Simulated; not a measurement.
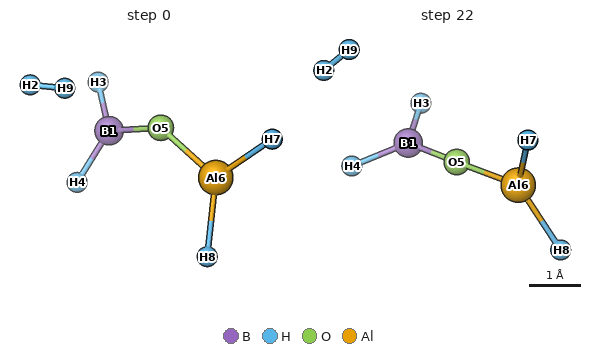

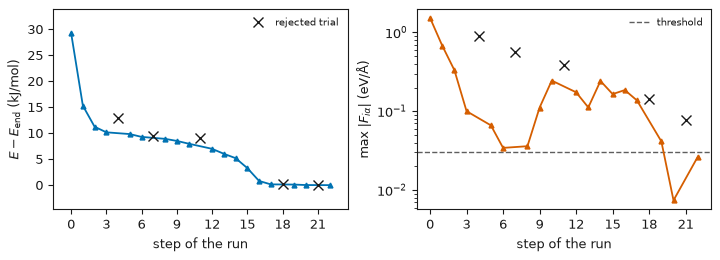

First and last geometry of a relaxation of AlBH6O, with the history of the run. Style: ball-and-stick. Shown from a free direction.

The run was meant to prepare an end point of a later path (reaction) calculation, from a guessed geometry; whether the relaxed structure still is that end point isn't judged here.

All numbers below come from an electronic-structure code, RKS BHLYP-D4/def2-SVP.

The input:
```yaml
crystal:
  periodic: [false, false, false]
  atoms:
    - { symbol: B, position_ang: [0.019381, -0.32742, -0.343961] }
    - { symbol: H, position_ang: [0.075896, 0.060151, 2.020038] }
    - { symbol: H, position_ang: [1.044357, 0.295361, -0.424177] }
    - { symbol: H, position_ang: [-1.045744, 0.222931, -0.481646] }
    - { symbol: O, position_ang: [0.080201, -1.685325, -0.158603] }
    - { symbol: Al, position_ang: [-0.805448, -3.124623, -0.400833] }
    - { symbol: H, position_ang: [-0.038993, -4.460254, -0.105363] }
    - { symbol: H, position_ang: [-2.293598, -3.036827, -0.893147] }
    - { symbol: H, position_ang: [0.125248, -0.614593, 1.790391] }
basis:
  gaussian: { orbitals: def2-SVP }
hamiltonian:
  xc: { name: BHLYP }
  dispersion: d4
relax:
  f_tol: 0.03
  max_steps: 50
output:
  orbitals: {}
```

Run as
```bash
dft run input.yaml --threads 1 --pin off --max-ram 2048MiB --backend cpu --events-out ev --progress --plain --runs-dir out
```

Q: Read the history and describe the run.

A: It converged. After 17 accepted moves (22 points after the start) the energy has fallen by 29.3 kJ/mol. The largest force component goes from 1.5 to 0.027 eV/Å. The line search rejected the trial steps at points 4, 7, 11, 18, 21 of the run, counted from 0. The forces were under the threshold at step 20 (counted from 0), but the run went on from there. H8 moves most after the best rigid fit: 1.17 Å. Largest moves by element: H 1.17 Å, O 0.74 Å, B 0.33 Å, Al 0.19 Å. Among the contacts that change: B1–O5 1.372 → 1.330 Å, H2–H9 0.714 → 0.754 Å, O5–Al6 1.707 → 1.694 Å, B1–H3 1.202 → 1.206 Å. Bond angles that change, for instance: B1–O5–Al6 142.4° → 179.0°. The run took 53 s on 1 thread of Arm Neoverse V1 (shared host), peak memory 0.16 GiB.
